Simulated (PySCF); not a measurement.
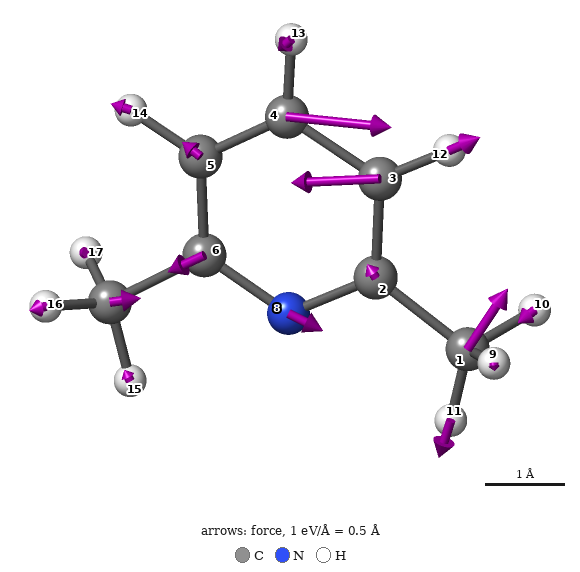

Starting geometry of C7H9N with the computed forces as purple arrows. Style: ball-and-stick. Shown at a tilt.

The start comes from GFN2-xTB. Its atoms were then displaced at random by about 0.01 Å.

These are results of PBE0-D3(BJ)/def2-TZVP geometry optimisation, gas phase in PySCF 2.14.0, density-fitted response routines, not measurements. 

What follows when this structure is relaxed?

Answer. It isn't relaxed: the largest force vector, on a C atom, is 2.86 eV/Å. The final displacements have little in common with the starting forces (cosine between the two patterns 0.19). An H atom moves most after the best rigid fit: 0.16 Å. Largest moves by element: H 0.16 Å, C 0.05 Å, N 0.02 Å. Near-neighbour distances that change, for instance: C–C 1.430 → 1.383 Å, C–H 1.057 → 1.089 Å, C–C 1.356 → 1.383 Å, C–N 1.309 → 1.333 Å. Bond angles that change, for instance: C–C–H 116.3° → 120.5°, C–C–H 124.6° → 120.5°, C–C–H 112.0° → 109.7°. The energy falls by 15.0 kJ/mol in 6 geometry steps.

The PBE0-D3(BJ)/def2-TZVP geometry optimisation behind this (17 atoms in its input) took 11 min on 2 threads of Intel Xeon at 2.5 GHz, with a peak memory of 1.9 GiB. The host was shared, so the time is rough.
